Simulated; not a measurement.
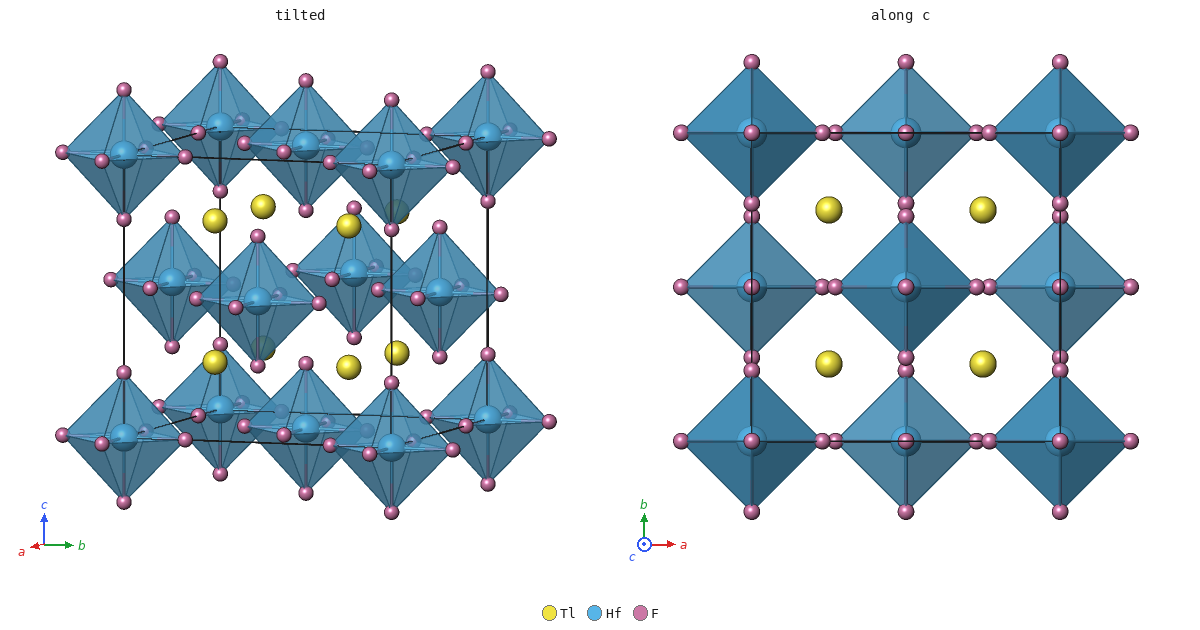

Shown here is a polyhedral view of the crystal, taken slightly off an axis and along the c axis. Lines trace the edges of the conventional unit cell. Some atoms of the next cells are drawn as well.

HfTl2F6, space group Fm-3m (No. 225), a = 8.739 Å, b = 8.739 Å, c = 8.739 Å, α = 90.00°, β = 90.00°, γ = 90.00°. Starting structure: a structure type filled with these elements by a generator (whether the compound takes this form wasn't checked). Earlier steps of the study may have refined or changed the cell and positions. A calculation with the program used it as input.

This one geometry was computed with an electronic-structure code (DFT, plane waves, PAW) at five levels of theory: PBE, PBE0, PBE with spin-orbit coupling, r2SCAN and HSE06. It was relaxed beforehand with r2SCAN.

Which level gives the highest pressure at this volume, and what does that say about its equilibrium volume?

Answer. Highest: PBE (3.0 GPa) and PBE with spin-orbit coupling (2.9 GPa), which points to the largest equilibrium volume. Lowest, with the smallest volume: r2SCAN (0.0 GPa). Levels within 0.5 GPa of each other can't be told apart.

How does the band gap change with the level of theory?

Answer. PBE with spin-orbit coupling: a gap of 4.56 eV, direct; PBE: a gap of 4.80 eV, direct; r2SCAN: a gap of 5.28 eV, direct; HSE06: a gap of 6.03 eV, direct; PBE0: a gap of 6.75 eV, direct.

Collect the results in a table.

Answer.
| level | cutoff (eV) | k-mesh of the run's cell | gap (eV) | pressure (GPa) |
| --- | --- | --- | --- | --- |
| PBE | 420 | 6×6×6 | 4.80 | 3.0 |
| PBE0 | 420 | 4×4×4 | 6.75 | 1.4 |
| PBE with spin-orbit coupling | 420 | 6×6×6 | 4.56 | 2.9 |
| r2SCAN | 500 | 6×6×6 | 5.28 | 0.0 |
| HSE06 | 420 | 4×4×4 | 6.03 | 1.4 |

Gaps are taken on the k-mesh, the band path or extra points of each run.

Timing: 5 timed runs behind this (inputs of 9 atoms) needed 9.4 s to 4.2 min of wall time each (median 55 s), on 4 threads of Arm Neoverse N1. Among them: PBE band structure, 9.4 s; r2SCAN single point, 12 s; HSE06 single point, 4.1 min; PBE0 single point, 4.2 min. Launch command: `dft run input.yaml --threads 4 --pin off --max-ram 5529MiB --backend cpu --events-out ev --progress --plain --runs-dir out`. The times give a sense of scale, and aren't a controlled comparison. The hosts were shared with other jobs. The program was a development build.
